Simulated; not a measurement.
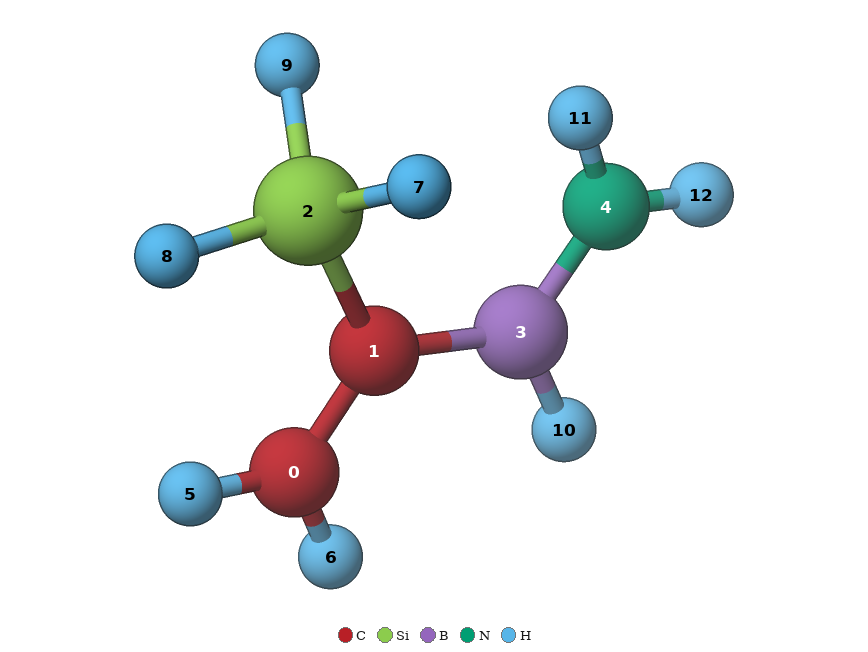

The picture shows the input geometry. Atoms are numbered from 0, in the order of the input.

Input:

```yaml
crystal:
  periodic: [false, false, false]
  atoms:
    - {symbol: C, position_ang: [-1.538342, 1.195242, 0.104628]}
    - {symbol: C, position_ang: [-0.464939, 0.364287, 0.053734]}
    - {symbol: Si, position_ang: [0.744072, 0.331352, 1.498589]}
    - {symbol: B, position_ang: [-0.281301, -0.555600, -1.206833]}
    - {symbol: N, position_ang: [0.834955, -1.388219, -1.379941]}
    - {symbol: H, position_ang: [-1.742169, 1.870336, 0.956550]}
    - {symbol: H, position_ang: [-2.268667, 1.233280, -0.725443]}
    - {symbol: H, position_ang: [0.839442, -1.058121, 2.081137]}
    - {symbol: H, position_ang: [0.325676, 1.290528, 2.582520]}
    - {symbol: H, position_ang: [2.141318, 0.689375, 1.049503]}
    - {symbol: H, position_ang: [-1.133752, -0.562968, -2.082867]}
    - {symbol: H, position_ang: [1.612153, -1.457482, -0.719134]}
    - {symbol: H, position_ang: [0.952055, -1.986609, -2.197542]}
basis:
  gaussian: {orbitals: def2-TZVP}
hamiltonian: {xc: pbe0, dispersion: d4}
relax: {f_tol: 0.005, max_steps: 150}
```

Output (its end):

```
1304 factors; their error is unknown
mean field -12241.93512183 eV, -449.8828178456 hartree, gradient 7.2e-5 eV, S^2 0.000000; 1 other end points of the search recorded, 0 dependent functions left out
the calculation of the forces begins
reference -12241.93515836 eV, -449.8828191879 hartree; 23, 23 occupied and 186, 186 virtual orbitals, 1304 factors
Total energy: -12242.17143395 eV, -449.8915021558 hartree
Atom 0 at    -1.521836     1.160350     0.115625 Å, force    -0.001354    -0.003130     0.000570 eV/Å
Atom 1 at    -0.455633     0.351066     0.058390 Å, force    -0.000016     0.000376    -0.000042 eV/Å
Atom 2 at     0.739739     0.336262     1.488765 Å, force     0.000841    -0.001820    -0.000382 eV/Å
Atom 3 at    -0.272391    -0.539221    -1.209847 Å, force     0.004166     0.001398     0.002902 eV/Å
Atom 4 at     0.822226    -1.382613    -1.377533 Å, force    -0.002425     0.000514    -0.001085 eV/Å
Atom 5 at    -1.725290     1.818046     0.958742 Å, force     0.000163     0.001490    -0.000665 eV/Å
Atom 6 at    -2.245689     1.194944    -0.697212 Å, force    -0.000011     0.001423     0.000596 eV/Å
Atom 7 at     0.813568    -1.017892     2.107988 Å, force    -0.000356     0.000007    -0.000041 eV/Å
Atom 8 at     0.326935     1.318879     2.526356 Å, force    -0.000400     0.000505    -0.000974 eV/Å
Atom 9 at     2.120538     0.666900     1.032256 Å, force    -0.000571    -0.000059    -0.000141 eV/Å
Atom 10 at    -1.095129    -0.506496    -2.084614 Å, force    -0.000307    -0.001062    -0.001129 eV/Å
Atom 11 at     1.569493    -1.479483    -0.709588 Å, force     0.000246     0.000358    -0.000525 eV/Å
Atom 12 at     0.943970    -1.955340    -2.194427 Å, force     0.000025     0.000000     0.000917 eV/Å
Dipole moment:     0.120205    -0.147259    -0.125606 e Å
```

The PBE0-D4/def2-TZVP relaxation behind this (13 atoms in its input) needed 30 s of wall time on 4 threads of Arm Neoverse V1. The host was shared, and the program was a development build.
